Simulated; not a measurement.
**A correction line for PBE0-D4/def2-TZVPP: vertical ionisation energy**

The vertical ionisation energy (cation less neutral) in eV of 8 molecular compounds of Sn: x at PBE0-D4/def2-TZVPP, y at CCSD(T)/def2-TZVPP. Shapes, held fixed at every level: PBE0-D4/def2-TZVP. Flexible molecules stand in one conformer, not always the lowest. Programs: an electronic-structure code.

| molecule | x (eV) | y (eV) |
| --- | --- | --- |
| Sn(CH3)Cl | 8.71 | 8.80 |
| Sn(CH3)F | 8.82 | 8.91 |
| CH3ClSSn (SMILES C[S][Sn][Cl]) | 9.10 | 9.15 |
| Sn(NH2)Br | 9.39 | 9.64 |
| Sn(OH)(SH) | 9.44 | 9.46 |
| Sn(SH)Cl | 9.48 | 9.51 |
| SnSi2H6O2 (SMILES [SiH3][O][Sn][O][SiH3]) | 9.93 | ? |
| Sn(OH)F | 10.15 | 10.28 |

Q: Fit y = c + s·x to the known rows and predict y for SnSi2H6O2.

A: 
1. Means of the 7 rows: x = 9.2986, y = 9.393.
2. Σ(Δx)² = 1.4011, Σ(Δx·Δy) = 1.4369, so the slope is 1.4369/1.4011 = 1.0256.
3. Intercept: 9.393 − (1.0256) × 9.2986 = -0.144. The largest residual of the fit is 0.15.
4. SnSi2H6O2: -0.144 + 1.0256 × 9.93 = 10.04 eV.

CCSD(T)/def2-TZVPP gives 10.44 eV, so the prediction is off by -0.40 eV, more than the largest residual. Uncorrected, PBE0-D4/def2-TZVPP misses it by -0.51 eV, and the other rows by 0.09 on average. The line removes about 20 % of this miss. Left out in turn, the other rows are missed by 0.07 eV on average, so the withheld one doesn't follow the line. Cations run unrestricted. For atoms past krypton def2 sets carry core potentials with scalar relativity. Relativity is left out for Br. Outer-core shells of Br, Sn are correlated, in sets that cover them unevenly.

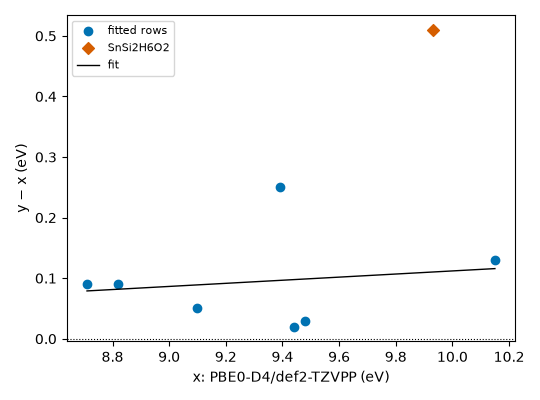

The correction y − x against x, with the fitted line and the withheld molecule.

Wall-clock times with 4 to 11 atoms in the input: PBE0-D4/def2-TZVPP single point (8 runs), 0.7 to 8 s each on 2 to 4 threads, plus one NVIDIA H100 GPU for one of the runs; CCSD(T)/def2-TZVPP single point (8 runs), 5.5 to 29 s each on 2 to 4 threads, plus one NVIDIA H100 GPU for 3 of the runs. They ran on 2 to 4 threads of various AMD EPYC and Arm Neoverse processors (where recorded), plus one NVIDIA H100 GPU for 4 of the runs. Each time covers all that its run computed. Some hosts and some GPUs were shared with other jobs. The program was a development build.
